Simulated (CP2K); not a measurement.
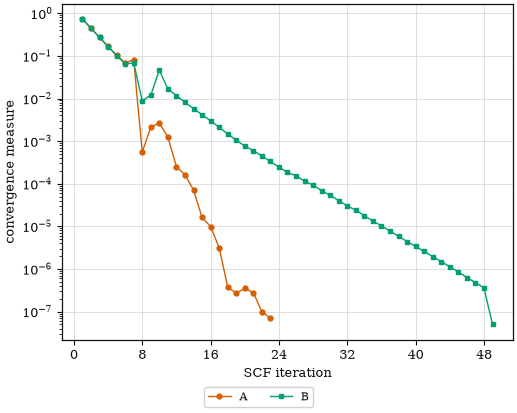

Two SCF runs that differ in one setting.
System: C2H4IN (SMILES C=C(N)I).
Method: RHF AM1 in CP2K 2026.2.

A: usual settings
B: level_shift set to 1.0

### Which runs converged, and in how many iterations?

Run A converged in 23 iterations. Run B converged in 49 iterations. A level shift pushes the empty orbitals up, which shortens each step: safer, but slower. Both end at the same energy within 1 meV.

Cost: two timed runs behind this (inputs of 8 atoms) needed 0.24 s of wall time each, on one thread of Arm Neoverse V2. The hosts were shared with other jobs, which can slow a run.
